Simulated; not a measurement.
**CH$_{7}$NSi$_{2}$: density, localisation and related maps**

Input

```
crystal:
  periodic: [false, false, false]
  atoms:
    - {symbol: N, position_ang: [-0.319083, 1.677858, -0.627152]}
    - {symbol: C, position_ang: [-0.110188, 0.487058, -0.210671]}
    - {symbol: Si, position_ang: [0.975718, 0.105732, 1.301021]}
    - {symbol: Si, position_ang: [-0.950903, -0.903023, -1.191375]}
    - {symbol: H, position_ang: [0.164802, 2.375225, -0.050801]}
    - {symbol: H, position_ang: [1.471997, 1.405967, 1.828686]}
    - {symbol: H, position_ang: [2.119100, -0.760911, 0.911084]}
    - {symbol: H, position_ang: [0.184264, -0.602819, 2.341218]}
    - {symbol: H, position_ang: [-1.832813, -1.672348, -0.271784]}
    - {symbol: H, position_ang: [-1.732258, -0.334947, -2.314424]}
    - {symbol: H, position_ang: [0.094861, -1.834691, -1.695005]}
basis:
  gaussian: {orbitals: def2-TZVPP}
hamiltonian: {xc: pbe0, dispersion: d4}
output: {orbitals: {seedname: orbitals}}
```

Run with:

```sh
dft run in.yaml --threads 2 --pin off --events-out ev --progress --plain --max-ram 4352MiB
```

Geometry: PBE0-D4/def2-TZVP.

The calculation used RKS PBE0-D4/def2-TZVPP.

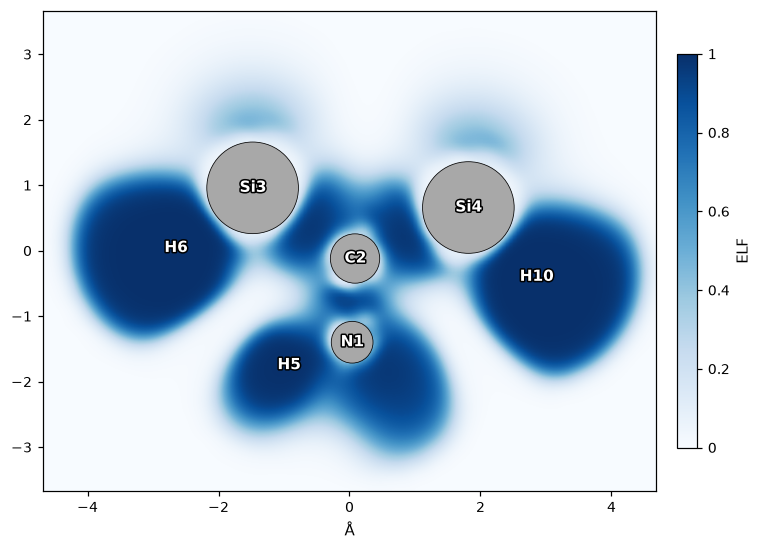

Figure 1. Electron localisation function on the plane of atoms C2, Si4 and H10. Grey discs cover the atomic cores.

**Read the bonding off the picture.**

- The plane passes through N, C, Si and H nuclei.
- C–N (1.28 Å): the ELF peaks at about 0.90 between the atoms; localised, covalent bonding.
- C–Si (1.90 Å): the ELF peaks at about 1 between the atoms: a covalent bond.
- N–H (1.03 Å): the ELF climbs to about 1 towards the hydrogen, as it does in any bond to H: an ordinary covalent bond to hydrogen.
- Si–H (1.48 Å): the ELF climbs to about 1 towards the hydrogen.
- The ELF also peaks beside N1, away from the bonds: lone-pair regions.

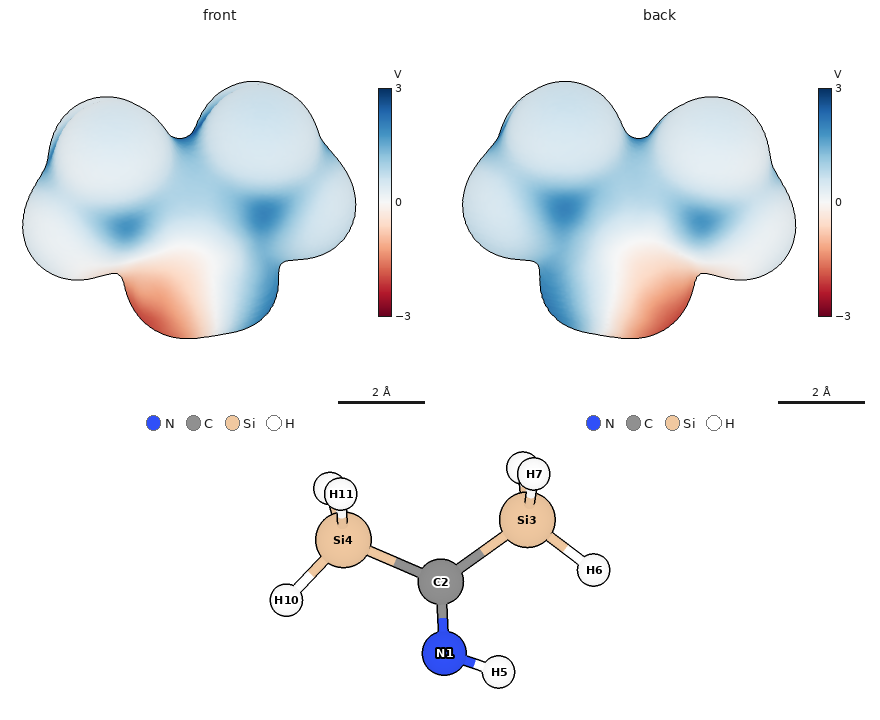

Figure 2. The molecular electrostatic potential painted on the density surface at 0.004 e/bohr³, seen from the front and from behind; red is negative and blue positive. The bare structure is drawn below in the same view.

**Describe the electrostatic potential map.**

The most negative region (about −1.9 V) lies over N1, the most positive (about +2.3 V) over Si3 and Si4. N1 is a likely acceptor of a hydrogen bond.

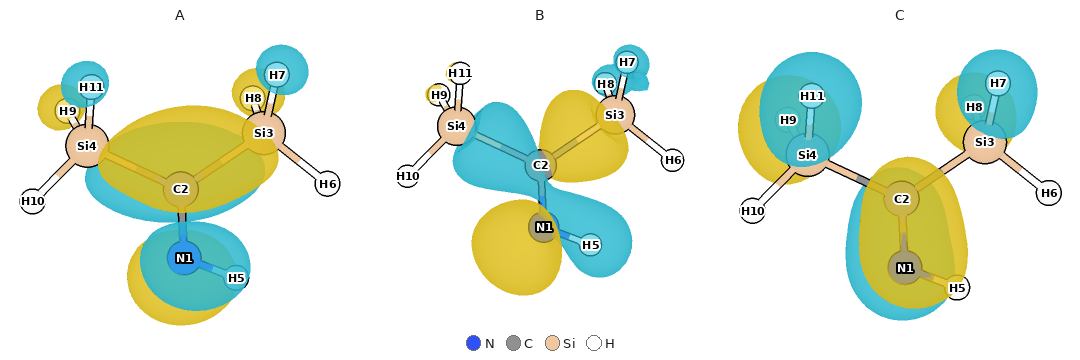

Figure 3. Three frontier orbitals at ±0.1 Å⁻³ᐟ² (yellow and cyan are the two phases), in no order.

**Order the three orbitals by energy and name them.**

C is the HOMO−1 (−9.25 eV). It lies mainly on N1 (about 35 %), C2 (about 20 %), Si4 (about 15 %), H9 (about 10 %), H11 (about 10 %) and Si3 (about 5 %). B is the HOMO (−7.00 eV). It lies mainly on N1 (about 45 %), C2 (about 20 %), Si3 (about 15 %), Si4 (about 10 %) and H5 (about 5 %). A is the LUMO (−1.39 eV). It lies mainly on N1 (about 35 %), C2 (about 30 %), Si3 (about 10 %) and Si4 (about 10 %); π-antibonding (π*) across N1–C2.

**What is the HOMO–LUMO gap?**

5.61 eV between the orbital energies.

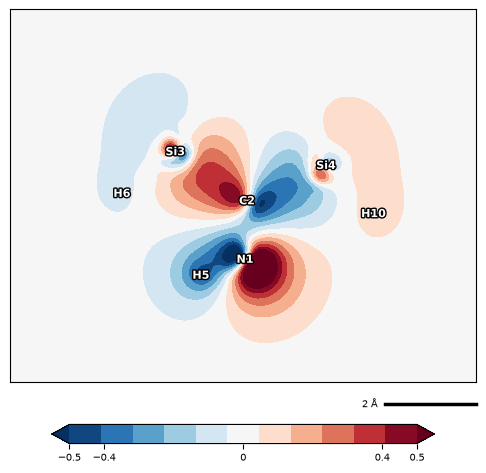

Figure 4. One frontier orbital on the plane of atoms C2, Si4 and H10 (values in Å⁻³ᐟ²; the overall sign is arbitrary).

**Which orbital is it: HOMO or LUMO?**

The HOMO, at −7.00 eV. It lies mainly on N1 (about 45 %), C2 (about 20 %), Si3 (about 15 %), Si4 (about 10 %) and H5 (about 5 %).

Time and hardware: the PBE0-D4/def2-TZVPP single point behind this (11 atoms in its input) took 4.6 s (wall time) on 2 threads of Arm Neoverse V1. The host was shared, so the time is rough. The program was a development build.
